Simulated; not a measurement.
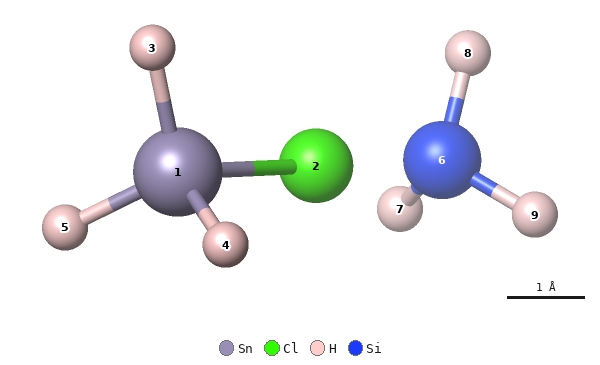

*The starting structure (ball-and-stick view, seen at a tilt; atoms are numbered from 1 in the order of the input). Sticks mark near contacts.*

## Run report: SnSiH₆Cl, geometry relaxation

System: SnSiH₆Cl, multiplicity 2.
Method: UKS PBE-D4/def2-SVP.

The input holds or restrains some coordinates. It belongs to a series of runs on one base structure; here: pulled along the bonds that form and break, towards end A. Figures and captions count atoms from 1; the log counts them from 0 in places.

The program's output:
```
The last accepted step is kept in [file] (removed where the run ends without a failure and the disk answers)
Engine: dft, x86_64-unknown-linux-gnu
Functional definition: PBE
  parameter kappa = 0.804
  parameter beta = 0.06672455060314922
  exchange = pbe_x(kappa = kappa, mu = beta*pi^2/3)
  correlation = pbe_c(beta = beta)
1030 factors; their error is unknown
mean field evaluation 1: about -26310.5580 eV, gradient 1.2e1 eV
mean field evaluation 2: about -26311.1521 eV, gradient 9.0e0 eV
mean field evaluation 4: about -26311.7491 eV, gradient 1.3e0 eV
mean field evaluation 8: about -26311.7158 eV, gradient 7.1e-2 eV
mean field evaluation 16: about -26311.7158 eV, gradient 3.3e-5 eV
mean field -26311.71579887 eV, -966.9377208870 hartree, gradient 3.3e-5 eV, S^2 0.752999; 0 other end points of the search recorded, 0 dependent functions left out
the calculation of the forces begins
reference -26311.71584825 eV, -966.9377227015 hartree; 30, 29 occupied and 62, 63 virtual orbitals, 1030 factors
relax step   1: F+E_penalty+E_count = -26311.88642210 eV  Δ(F+E_penalty+E_count) = +0.000e0 eV  max|allowed force component| = 1.063e0 eV/Å  E_restraint = 13.08750000 eV  max|allowed force component, restraints' pulls added| = 3.351e1 eV/Å  Δτ_max = 0.0000 Å  (27 SCF iters, accepted)
  distance Cl 1 - Si 5 = 2.4300 Å
  distance Sn 0 - Cl 1 = 2.6600 Å
these checks for a lower state are left out or cut short: starts, cluster_reference, orbital_swaps, neighbouring_geometries, increment
1030 factors; their error is unknown
mean field -26311.51121577 eV, -966.9302025965 hartree, gradient 8.4e-6 eV, S^2 0.753518; 0 other end points of the search recorded, 0 dependent functions left out
the calculation of the forces begins
reference -26311.51126508 eV, -966.9302044088 hartree; 30, 29 occupied and 62, 63 virtual orbitals, 1030 factors
relax step   2: F+E_penalty+E_count = -26311.68748509 eV  Δ(F+E_penalty+E_count) = +1.989e-1 eV  max|allowed force component| = 1.141e0 eV/Å  E_restraint = 4.51924457 eV  max|allowed force component, restraints' pulls added| = 1.767e1 eV/Å  Δτ_max = 0.1949 Å  (34 SCF iters, accepted)
  distance Cl 1 - Si 5 = 2.7832 Å
  distance Sn 0 - Cl 1 = 2.4577 Å
these checks for a lower state are left out or cut short: starts, cluster_reference, orbital_swaps, neighbouring_geometries, increment
1030 factors; their error is unknown
mean field evaluation 32: about -26311.4580 eV, gradient 1.5e-5 eV
mean field -26311.45799811 eV, -966.9282468838 hartree, gradient 1.5e-5 eV, S^2 0.753985; 0 other end points of the search recorded, 0 dependent functions left out
the calculation of the forces begins
reference -26311.45804845 eV, -966.9282487335 hartree; 30, 29 occupied and 62, 63 virtual orbitals, 1030 factors
relax step   3: F+E_penalty+E_count = -26311.62973247 eV  Δ(F+E_penalty+E_count) = +5.775e-2 eV  max|allowed force component| = 8.616e-1 eV/Å  E_restraint = 0.46016736 eV  max|allowed force component, restraints' pulls added| = 4.252e0 eV/Å  Δτ_max = 0.1951 Å  (34 SCF iters, accepted)
  distance Cl 1 - Si 5 = 3.1658 Å
  distance Sn 0 - Cl 1 = 2.3491 Å
these checks for a lower state are left out or cut short: starts, cluster_reference, orbital_swaps, neighbouring_geometries, increment
1030 factors; their error is unknown
mean field -26311.58311238 eV, -966.9328447484 hartree, gradient 1.2e-5 eV, S^2 0.753606; 0 other end points of the search recorded, 0 dependent functions left out
the calculation of the forces begins
reference -26311.58316396 eV, -966.9328466439 hartree; 30, 29 occupied and 62, 63 virtual orbitals, 1030 factors
relax step   4: F+E_penalty+E_count = -26311.74738899 eV  Δ(F+E_penalty+E_count) = -1.177e-1 eV  max|allowed force component| = 7.005e-1 eV/Å  E_restraint = 0.00087349 eV  max|allowed force component, restraints' pulls added| = 5.091e-1 eV/Å  Δτ_max = 0.1815 Å  (30 SCF iters, accepted)
  distance Cl 1 - Si 5 = 3.3236 Å
  distance Sn 0 - Cl 1 = 2.4142 Å
these checks for a lower state are left out or cut short: starts, cluster_reference, orbital_swaps, neighbouring_geometries, increment
1030 factors; their error is unknown
mean field -26311.64874346 eV, -966.9352566460 hartree, gradient 1.5e-5 eV, S^2 0.752244; 0 other end points of the search recorded, 0 dependent functions left out
the calculation of the forces begins
reference -26311.64879595 eV, -966.9352585750 hartree; 30, 29 occupied and 62, 63 virtual orbitals, 1030 factors
relax step   5: F+E_penalty+E_count = -26311.81127156 eV  Δ(F+E_penalty+E_count) = -6.388e-2 eV  max|allowed force component| = 4.674e-1 eV/Å  E_restraint = 0.00006467 eV  max|allowed force component, restraints' pulls added| = 5.127e-1 eV/Å  Δτ_max = 0.2000 Å  (30 SCF iters, accepted)
  distance Cl 1 - Si 5 = 3.3285 Å
  distance Sn 0 - Cl 1 = 2.4114 Å
these checks for a lower state are left out or cut short: starts, cluster_reference, orbital_swaps, neighbouring_geometries, increment
1030 factors; their error is unknown
mean field -26311.66338020 eV, -966.9357945363 hartree, gradient 1.1e-5 eV, S^2 0.752648; 0 other end points of the search recorded, 0 dependent functions left out
the calculation of the forces begins
reference -26311.66343216 eV, -966.9357964458 hartree; 30, 29 occupied and 62, 63 virtual orbitals, 1030 factors
relax step   6: F+E_penalty+E_count = -26311.82689907 eV  Δ(F+E_penalty+E_count) = -1.563e-2 eV  max|allowed force component| = 1.856e-1 eV/Å  E_restraint = 0.00057022 eV  max|allowed force component, restraints' pulls added| = 1.856e-1 eV/Å  Δτ_max = 0.1071 Å  (29 SCF iters, accepted)
  distance Cl 1 - Si 5 = 3.3287 Å
  distance Sn 0 - Cl 1 = 2.4040 Å
these checks for a lower state are left out or cut short: starts, cluster_reference, orbital_swaps, neighbouring_geometries, increment
1030 factors; their error is unknown
mean field -26311.67223549 eV, -966.9361199621 hartree, gradient 4.4e-6 eV, S^2 0.752459; 0 other end points of the search recorded, 0 dependent functions left out
the calculation of the forces begins
reference -26311.67228760 eV, -966.9361218772 hartree; 30, 29 occupied and 62, 63 virtual orbitals, 1030 factors
relax step   7: F+E_penalty+E_count = -26311.83532488 eV  Δ(F+E_penalty+E_count) = -8.426e-3 eV  max|allowed force component| = 9.195e-2 eV/Å  E_restraint = 0.00026274 eV  max|allowed force component, restraints' pulls added| = 2.652e-2 eV/Å  Δτ_max = 0.0446 Å  (30 SCF iters, accepted)
  distance Cl 1 - Si 5 = 3.3286 Å
  distance Sn 0 - Cl 1 = 2.4061 Å
1030 factors; their error is unknown
mean field evaluation 64: about -26310.7414 eV, gradient 1.3e1 eV
```

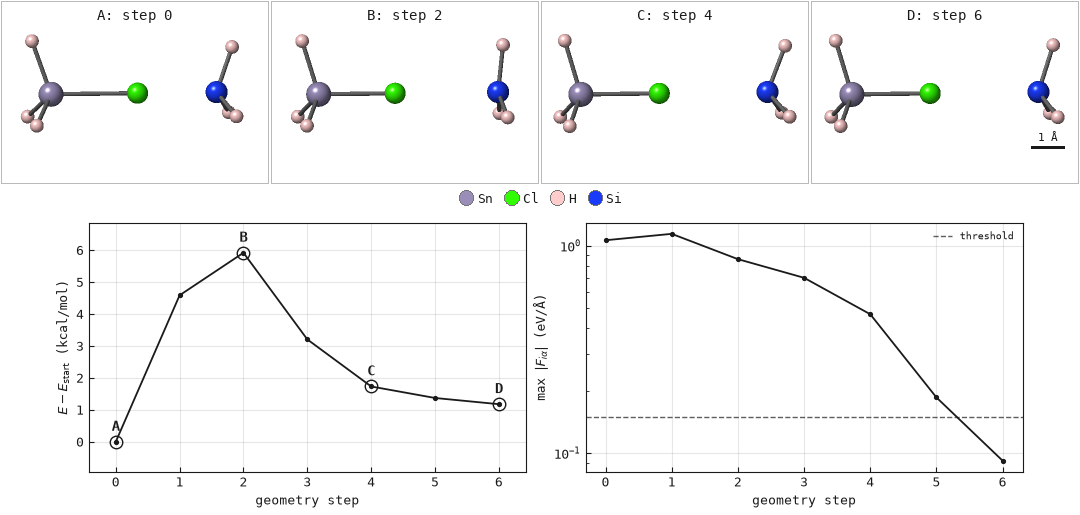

*Frames of the restrained relaxation (ball-and-stick view, seen on its broad side) above the curves, on which the letters mark them (the first geometry is step 0 here and step 1 in the log).*

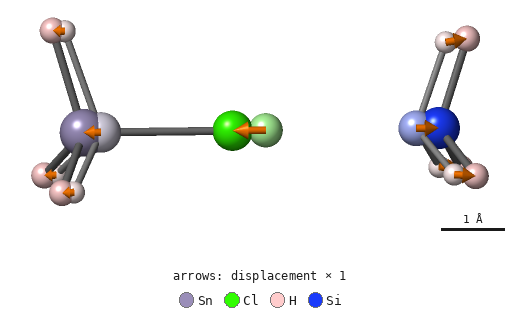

*Start (faint) and end (solid) with the displacements as orange arrows, at true length (ball-and-stick view, seen on its broad side). The two geometries are laid on each other by the best rigid fit.*

Cl2 moves most after the best rigid fit: 0.53 Å. Largest moves by element: Cl 0.53 Å, Si 0.36 Å, H 0.35 Å, Sn 0.28 Å. Among the contacts that change: Sn1–Cl2 2.660 → 2.406 Å, Si6–H7 1.460 → 1.504 Å, Sn1–H3 1.740 → 1.724 Å. Among the angles that change: Cl2–Sn1–H3 109.4° → 106.6°, H3–Sn1–H4 109.5° → 112.2°. After 6 geometry steps the energy has risen by 1.18 kcal/mol. The largest force component goes from 1.1 to 0.092 eV/Å. (Atoms are counted from 1 in the order of the input.)

```
mean field -26311.67223549 eV, -966.9361199621 hartree, gradient 4.4e-6 eV, S^2 0.752459; 1 other end points of the search recorded, 0 dependent functions left out
the calculation of the forces begins
reference -26311.67228760 eV, -966.9361218772 hartree; 30, 29 occupied and 62, 63 virtual orbitals, 1030 factors
Total energy: -26311.83537699 eV, -966.9421153020 hartree
Atom 0 at     0.000386     0.000006    -0.279822 Å, force    -0.000127    -0.000006     0.091955 eV/Å
Atom 1 at    -0.000138    -0.000013     2.126229 Å, force    -0.000005    -0.000003    -0.080299 eV/Å
Atom 2 at     1.652840     0.000008    -0.771973 Å, force     0.004847    -0.000003     0.008844 eV/Å
Atom 3 at    -0.825679     1.431022    -0.772487 Å, force    -0.002366     0.003917     0.008814 eV/Å
Atom 4 at    -0.825680    -1.431005    -0.772500 Å, force    -0.002372    -0.003910     0.008807 eV/Å
Atom 5 at    -0.000001    -0.000024     5.454843 Å, force    -0.000038     0.000040    -0.041757 eV/Å
Atom 6 at    -0.772706    -1.203463     5.919999 Å, force    -0.011631    -0.018160     0.001221 eV/Å
Atom 7 at     1.428616    -0.067464     5.919829 Å, force     0.021568    -0.001025     0.001203 eV/Å
Atom 8 at    -0.655838     1.270933     5.919881 Å, force    -0.009876     0.019150     0.001212 eV/Å
Dipole moment:     0.000109     0.000002    -0.518649 e Å
```

Trajectory as extended XYZ (Å, eV, eV/Å), 7 frames, from step=1 to step=7:
```
9
Properties=species:S:1:pos:R:3:forces:R:3 step=1 energy=-26311.88642
Sn    0.0000    0.0000    0.0000    0.0159   0.0000  -0.3516
Cl    0.0000    0.0000    2.6600    0.0000   0.0000   0.9925
H     1.6408    0.0000   -0.5794   -0.0169   0.0000   0.0194
H    -0.8195    1.4198   -0.5794    0.0005  -0.0008   0.0141
H    -0.8195   -1.4198   -0.5794    0.0005   0.0009   0.0141
Si    0.0000    0.0000    5.0900   -0.0004  -0.0006  -1.0629
H    -0.7436   -1.1581    5.5774   -0.4293  -0.6686   0.1247
H     1.3747   -0.0649    5.5774    0.7946  -0.0376   0.1249
H    -0.6311    1.2230    5.5774   -0.3649   0.7068   0.1249
9
Properties=species:S:1:pos:R:3:forces:R:3 step=2 energy=-26311.68748
Sn    0.0002    0.0000    0.0073    0.0105   0.0000  -0.5386
Cl    0.0000    0.0000    2.4651    0.0000   0.0000   0.1649
H     1.6404    0.0000   -0.5790   -0.0808   0.0000   0.1284
H    -0.8194    1.4196   -0.5791    0.0352  -0.0606   0.1248
H    -0.8194   -1.4196   -0.5791    0.0352   0.0606   0.1248
Si    0.0000    0.0000    5.2483   -0.0003  -0.0004  -1.1276
H    -0.7550   -1.1759    5.5868   -0.6169  -0.9608   0.3744
H     1.3959   -0.0659    5.5868    1.1411  -0.0540   0.3745
H    -0.6408    1.2418    5.5868   -0.5239   1.0151   0.3745
9
Properties=species:S:1:pos:R:3:forces:R:3 step=3 energy=-26311.62973
Sn    0.0004    0.0000   -0.0716    0.0048   0.0000  -0.6530
Cl    0.0000    0.0000    2.2775    0.0000   0.0000   0.7154
H     1.6420    0.0000   -0.5748    0.1131   0.0000  -0.0378
H    -0.8203    1.4212   -0.5749   -0.0590   0.1028  -0.0395
H    -0.8203   -1.4212   -0.5749   -0.0590  -0.1028  -0.0395
Si    0.0000    0.0000    5.4433    0.0000  -0.0001  -0.6743
H    -0.7768   -1.2099    5.6064   -0.4660  -0.7257   0.2429
H     1.4362   -0.0678    5.6064    0.8616  -0.0408   0.2429
H    -0.6593    1.2777    5.6064   -0.3956   0.7665   0.2429
9
Properties=species:S:1:pos:R:3:forces:R:3 step=4 energy=-26311.74739
Sn    0.0004    0.0000   -0.2014   -0.0012   0.0000   0.0112
Cl    0.0001    0.0000    2.2128    0.0000   0.0000  -0.1454
H     1.6531    0.0000   -0.7206   -0.0671   0.0000   0.0604
H    -0.8258    1.4315   -0.7209    0.0341  -0.0599   0.0608
H    -0.8258   -1.4315   -0.7209    0.0341   0.0599   0.0608
Si    0.0000    0.0000    5.5364   -0.0001  -0.0001  -0.7005
H    -0.7900   -1.2304    5.7863   -0.0960  -0.1495   0.2176
H     1.4605   -0.0690    5.7862    0.1776  -0.0084   0.2176
H    -0.6705    1.2993    5.7862   -0.0815   0.1580   0.2176
9
Properties=species:S:1:pos:R:3:forces:R:3 step=5 energy=-26311.81127
Sn    0.0004    0.0000   -0.3138   -0.0004   0.0000   0.1330
Cl    0.0001    0.0000    2.0977    0.0000   0.0000  -0.1414
H     1.6578    0.0000   -0.8001   -0.0408   0.0000   0.0178
H    -0.8282    1.4353   -0.8005    0.0206  -0.0358   0.0180
H    -0.8282   -1.4353   -0.8005    0.0206   0.0358   0.0180
Si    0.0000    0.0000    5.4262   -0.0001   0.0000   0.4674
H    -0.7600   -1.1836    5.9784   -0.0182  -0.0284  -0.1709
H     1.4050   -0.0663    5.9783    0.0338  -0.0016  -0.1709
H    -0.6451    1.2500    5.9783   -0.0155   0.0301  -0.1709
9
Properties=species:S:1:pos:R:3:forces:R:3 step=6 energy=-26311.82690
Sn    0.0004    0.0000   -0.2687    0.0005   0.0000   0.1575
Cl    0.0000    0.0000    2.1352    0.0000   0.0000  -0.0396
H     1.6552    0.0000   -0.7442    0.0220   0.0000  -0.0282
H    -0.8269    1.4329   -0.7447   -0.0113   0.0199  -0.0284
H    -0.8270   -1.4329   -0.7447   -0.0113  -0.0199  -0.0284
Si    0.0000    0.0000    5.4640    0.0000   0.0000  -0.1283
H    -0.7857   -1.2236    5.8824    0.1004   0.1564   0.0318
H     1.4525   -0.0686    5.8823   -0.1856   0.0088   0.0318
H    -0.6669    1.2922    5.8823    0.0852  -0.1651   0.0318
9
Properties=species:S:1:pos:R:3:forces:R:3 step=7 energy=-26311.83533
Sn    0.0004    0.0000   -0.2798   -0.0001   0.0000   0.0920
Cl   -0.0001    0.0000    2.1262    0.0000   0.0000  -0.0803
H     1.6528    0.0000   -0.7720    0.0048   0.0000   0.0088
H    -0.8257    1.4310   -0.7725   -0.0024   0.0039   0.0088
H    -0.8257   -1.4310   -0.7725   -0.0024  -0.0039   0.0088
Si    0.0000    0.0000    5.4548    0.0000   0.0000  -0.0418
H    -0.7727   -1.2035    5.9200   -0.0116  -0.0182   0.0012
H     1.4286   -0.0675    5.9198    0.0216  -0.0010   0.0012
H    -0.6558    1.2709    5.9199   -0.0099   0.0192   0.0012
```

This output came from the following input.

Input:
```yaml
crystal:
  periodic: [false, false, false]
  atoms:
    - { symbol: Sn, position_ang: [0.0, 0.0, 0.0] }
    - { symbol: Cl, position_ang: [0.0, 0.0, 2.66] }
    - { symbol: H, position_ang: [1.6408, 0.0, -0.5794] }
    - { symbol: H, position_ang: [-0.8195, 1.4198, -0.5794] }
    - { symbol: H, position_ang: [-0.8195, -1.4198, -0.5794] }
    - { symbol: Si, position_ang: [0.0, 0.0, 5.09] }
    - { symbol: H, position_ang: [-0.7436, -1.1581, 5.5774] }
    - { symbol: H, position_ang: [1.3747, -0.0649, 5.5774] }
    - { symbol: H, position_ang: [-0.6311, 1.223, 5.5774] }
magnetization:
  spin_polarized: true
  initial_magnetization: 1
basis:
  gaussian: { orbitals: def2-SVP }
hamiltonian:
  xc: pbe
  dispersion: d4
relax:
  f_tol: 0.15
  max_steps: 25
  restrain:
    - { distance: [1, 5], at: 3.33, k: 30.0 }
    - { distance: [0, 1], at: 2.41, k: 30.0 }
```

Command:
```bash
dft run input.yaml --threads 4 --pin off --max-ram 5120MiB --backend cpu --events-out ev --progress --plain --runs-dir out
```

Summary:

| quantity | value |
| --- | --- |
| outcome | converged under the restraints of the input |
| total energy | −26311.8354 eV |
| mean-field energy | −26311.6723 eV |
| ⟨S²⟩ | 0.752 |
| largest force (length of the vector) at the end, held atoms and coordinates included | 0.092 eV/Å |
| hardware | 4 threads of Intel Xeon (Sapphire Rapids), 16 GiB of memory available, shared host |
| wall time | 7.3 s (CPU time 26 s) |
| peak memory | 0.18 GiB |
